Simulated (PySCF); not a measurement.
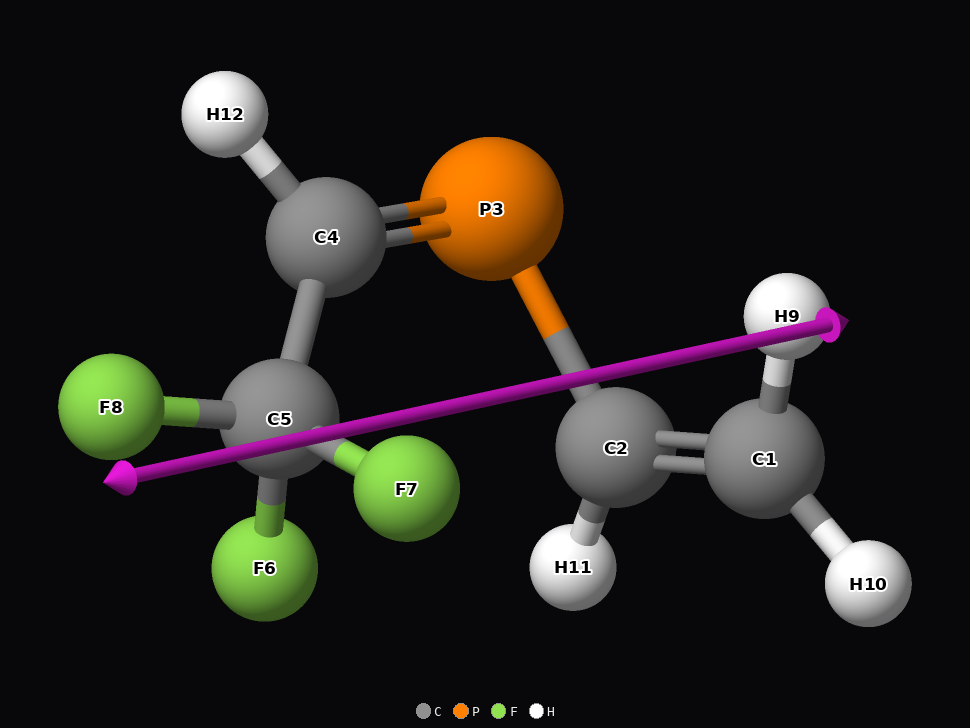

The double arrow shows the direction of the transition dipole to excited singlet state 3 (its length means nothing). Geometry: a distorted geometry made from a computed GFN2-xTB structure, not a minimum. Level of theory: TDDFT ωB97X-D/def2-SVPD, vertical, gas phase, core orbitals frozen in the response (PySCF 2.14.0).

### How is the transition polarised?

Nearly parallel to the P3–C4 bond.

### Where does the transition lie, and how strong is it?

5.51 eV (225 nm), oscillator strength 0.22, mainly HOMO−1 → LUMO (weight 0.95); transition dipole 3.25 D.

Timing: the TDDFT wB97X-D/def2-SVPD run behind this (12 atoms in its input) needed 28 s on one thread (processor not recorded).
